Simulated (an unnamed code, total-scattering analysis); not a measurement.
## From S(Q) to neighbour shells

The sample: MgCl2 (Mg 33.3, Cl 66.7 atom %) at 1050 K, fixed volume (mean pressure -0.5 GPa), ρ₀ = 0.0317 Å⁻³. The data come from ab initio molecular dynamics with the unnamed code (LDA, plane waves, PAW default files, Langevin thermostat, no spin, fixed volume), at a lowered cutoff of 330 eV. The average runs over 1.01 ps of 72 atoms, so shells between rare elements are rough. Mean temperature 1063 K, largest m.s.d. 2.42 Å², energy drift -18 meV an atom (last third less first, no steady trend), Langevin friction 10 ps⁻¹; the first quarter of the run is discarded. Preparation: a classical melt of SiO2 with the elements renamed and the cell rescaled, then 0.2 ps at 1560 K with a cheaper basis and a friction of 10 ps⁻¹ (mean temperature of the first stage 1867 K), too short to forget the start in full. So short a stretch relaxes bonds and nearest shells but still remembers its start. It is a liquid as far as so short a run tells.

S(Q) is the Faber–Ziman total, Σ ci cj fi fj (Sij − 1)/⟨f⟩² + 1. Below 4 Å⁻¹ the partials are summed on the cell's own reciprocal vectors (from 0.48 Å⁻¹) and folded with a Gaussian of σ = 0.10 Å⁻¹; above it they are transforms of g(r) out to 8.9 Å, tapered over the last 40 %. The fold lowers sharp peaks, and with so few vectors their positions are good to about 0.1 Å⁻¹. X-rays take neutral-atom form factors, neutrons coherent lengths (Mg 5.375, Cl 9.5792 fm). G(r) = 4πrρ₀[g(r) − 1] carries the resolution of a Lorch-windowed transform up to 20 Å⁻¹. The patterns are simulated, not measured. The cell is small: beyond half the box only the part of each shell inside it is counted, and low-Q values rest on few vectors.

| Q (Å⁻¹) | X-ray | neutron |
| --- | --- | --- |
| 0.6 | 0.30 | 0.25 |
| 0.9 | 0.39 | 0.34 |
| 1.2 | 0.59 | 0.51 |
| 1.5 | 0.40 | 0.35 |
| 1.8 | 0.78 | 0.83 |
| 2.1 | 1.13 | 1.25 |
| 2.4 | 0.97 | 0.99 |
| 2.7 | 0.90 | 0.88 |
| 3.0 | 0.99 | 0.94 |
| 3.3 | 1.22 | 1.18 |
| 3.6 | 1.22 | 1.20 |
| 3.9 | 1.12 | 1.14 |
| 4.2 | 0.90 | 0.93 |
| 4.5 | 0.80 | 0.82 |
| 4.8 | 0.84 | 0.85 |
| 5.1 | 0.94 | 0.94 |
| 5.4 | 1.04 | 1.03 |
| 5.7 | 1.11 | 1.11 |
| 6.0 | 1.12 | 1.11 |
| 6.3 | 1.06 | 1.05 |
| 6.6 | 0.99 | 0.99 |
| 6.9 | 0.94 | 0.95 |
| 7.2 | 0.93 | 0.93 |
| 7.5 | 0.95 | 0.96 |
| 7.8 | 0.99 | 0.99 |
| 8.1 | 1.02 | 1.02 |
| 8.4 | 1.04 | 1.04 |
| 8.7 | 1.03 | 1.03 |
| 9.0 | 1.02 | 1.02 |
| 9.3 | 1.00 | 1.00 |
| 9.6 | 0.98 | 0.98 |
| 9.9 | 0.98 | 0.98 |
| 10.2 | 0.98 | 0.98 |
| 10.5 | 0.99 | 0.99 |
| 10.8 | 1.00 | 1.00 |
| 11.1 | 1.01 | 1.02 |
| 11.4 | 1.02 | 1.02 |
| 11.7 | 1.01 | 1.01 |
| 12.0 | 1.01 | 1.01 |

G(r):

X-ray, r (Å) and value: 1.0 -0.39, 1.1 -0.43, 1.2 -0.47, 1.3 -0.51, 1.4 -0.56, 1.5 -0.61, 1.6 -0.67, 1.7 -0.72, 1.8 -0.75, 1.9 -0.76, 2.0 -0.64, 2.1 -0.23, 2.2 0.45, 2.3 1.02, 2.4 1.09, 2.5 0.69, 2.6 0.13, 2.7 -0.34, 2.8 -0.62, 2.9 -0.74, 3.0 -0.69, 3.1 -0.50, 3.2 -0.23, 3.3 0.06, 3.4 0.29, 3.5 0.42, 3.6 0.48, 3.7 0.50, 3.8 0.50, 3.9 0.47, 4.0 0.38, 4.1 0.25, 4.2 0.13, 4.3 0.04, 4.4 -0.06, 4.5 -0.17, 4.6 -0.26, 4.7 -0.32, 4.8 -0.34, 4.9 -0.35, 5.0 -0.34, 5.1 -0.29, 5.2 -0.23, 5.3 -0.16, 5.4 -0.11, 5.5 -0.07, 5.6 -0.04, 5.7 0.00, 5.8 0.03, 5.9 0.04, 6.0 0.03

neutron, r (Å) and value: 1.0 -0.39, 1.1 -0.43, 1.2 -0.47, 1.3 -0.51, 1.4 -0.55, 1.5 -0.59, 1.6 -0.63, 1.7 -0.67, 1.8 -0.71, 1.9 -0.75, 2.0 -0.68, 2.1 -0.33, 2.2 0.29, 2.3 0.83, 2.4 0.88, 2.5 0.48, 2.6 -0.06, 2.7 -0.47, 2.8 -0.69, 2.9 -0.74, 3.0 -0.64, 3.1 -0.42, 3.2 -0.13, 3.3 0.19, 3.4 0.43, 3.5 0.57, 3.6 0.62, 3.7 0.63, 3.8 0.61, 3.9 0.56, 4.0 0.44, 4.1 0.29, 4.2 0.15, 4.3 0.04, 4.4 -0.07, 4.5 -0.18, 4.6 -0.28, 4.7 -0.34, 4.8 -0.36, 4.9 -0.38, 5.0 -0.37, 5.1 -0.34, 5.2 -0.28, 5.3 -0.22, 5.4 -0.16, 5.5 -0.12, 5.6 -0.09, 5.7 -0.05, 5.8 -0.01, 5.9 0.01, 6.0 0.01

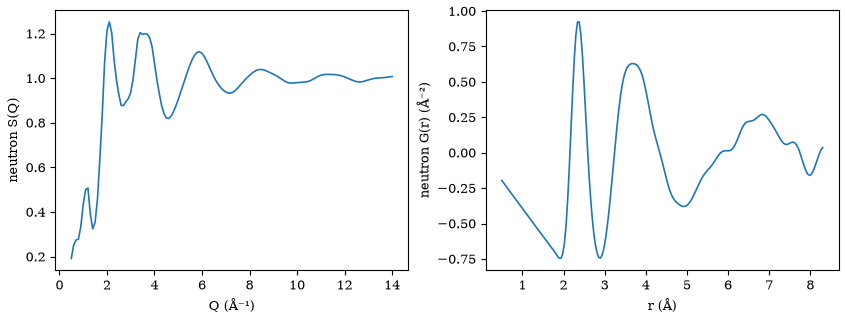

Q: Assign the low-r maxima. Which coordination numbers can be read off, and what are they?

Each pair enters with the weight ci cj fi fj (2 − δij)/⟨f⟩², taking f = Z for X-rays at Q = 0: Cl–Cl 0.55 / 0.61; Mg–Cl 0.39 / 0.34; Mg–Mg 0.07 / 0.05 (X-ray / neutron).

| radiation | maximum (Å) | G (Å⁻²) | pairs that make it (share of the curvature of G, each pair at the same resolution) |
| --- | --- | --- | --- |
| X-ray | 2.36 | 1.14 | Mg–Cl 100 % |
| X-ray | 3.77 | 0.50 | Cl–Cl 85 %, Mg–Mg 15 % |
| neutron | 2.36 | 0.94 | Mg–Cl 100 % |
| neutron | 3.68 | 0.63 | Cl–Cl 100 % |

Where a peak stands clear its area gives a rough count; most overlap. The maxima can be assigned, but 2 totals can't separate 3 partials, so the counts below come from the model itself.

From the coordinates:

| pair | first peak (Å) | g there | first minimum (Å) | g there | neighbours |
| --- | --- | --- | --- | --- | --- |
| Mg–Cl | 2.33 | 6.8 | 3.28 | 0.27 | 4.5 Cl per Mg, 2.2 Mg per Cl |
| Cl–Cl | 3.68 | 2.2 | 5.20 | 0.65 | 11.8 |
| Mg–Mg | 3.84 | 1.9 | 5.12 | 0.65 | 5.1 |

Bonded neighbours (only these pairs count: cutoffs Mg–Cl 3.28 Å): Mg: 3 3.6 %, 4 52 %, 5 40 %, 6 3.9 %; Cl: 1 0.7 %, 2 77 %, 3 22 %. For Mg–Cl g doesn't fall to zero at the cutoff, so those shares hang on where it is put. Cl–Mg–Cl peak at 92° and Mg–Cl–Mg peak at 116°. These counts come from 15 frames.

Unlike atoms are nearest: the pair functions peak at 2.33 Å (Mg–Cl) and 3.68 Å (Cl–Cl). The ratio of these peaks, 1.57 (±0.04), compares with 1.73 for a triangle, 1.63 for a tetrahedron and 1.41 for an octahedron, and Mg has 4.5 anions.

Wall times in the study that this comes from, which may hold more runs than are used here (unnamed code, LDA, MgCl2, 72 atoms, k-mesh 1×1×1), all on 4 threads of Arm Neoverse V1, shared host:

| run | cutoff | wall time |
| --- | --- | --- |
| dynamics stopped short of 100 steps | 320 eV | 16 min |
| dynamics stopped short of 547 steps | 330 eV | 1.6 h |
